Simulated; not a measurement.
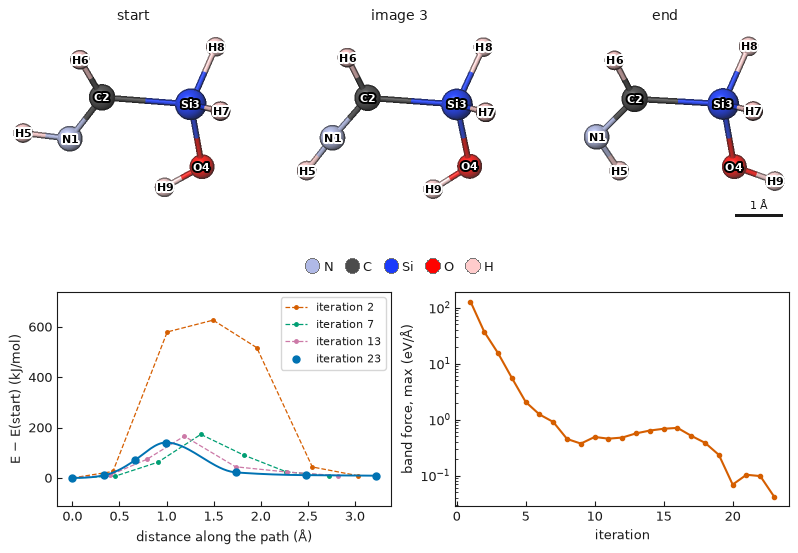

A nudged-elastic-band calculation for CH5NOSi. Images are numbered from 0 (start) to 6 (end). The plot follows the band through its iterations. Style: ball-and-stick. Shown at a tilt.

All numbers below come from an electronic-structure code, RHF/def2-SVP. Set-up: 5 movable images; climbing image; force threshold 0.05 eV/Å; iteration limit 60; starting path by straight interpolation.

Did the band converge, and can the barrier be trusted?

Answer. The run is converged, with reservations. The band converged in 23 iterations. The largest component of the band force went from 130 to 0.042 eV/Å. The climbing image converged on the top of the path. Its curvatures weren't checked. The straight starting path can push atoms close together and costs iterations. The first iteration put the highest image at 3385.0 kJ/mol. Forward barrier 140.6 kJ/mol, backward barrier 131.7 kJ/mol, with image 3 at the top; the reaction energy is +8.9 kJ/mol.

The run behind this (9 atoms in its input) took 1.8 min of wall time on one thread of Intel Xeon 6975P-C (Granite Rapids), with a peak memory of 0.17 GiB. The host was shared, so the time is rough. The program was a development build.
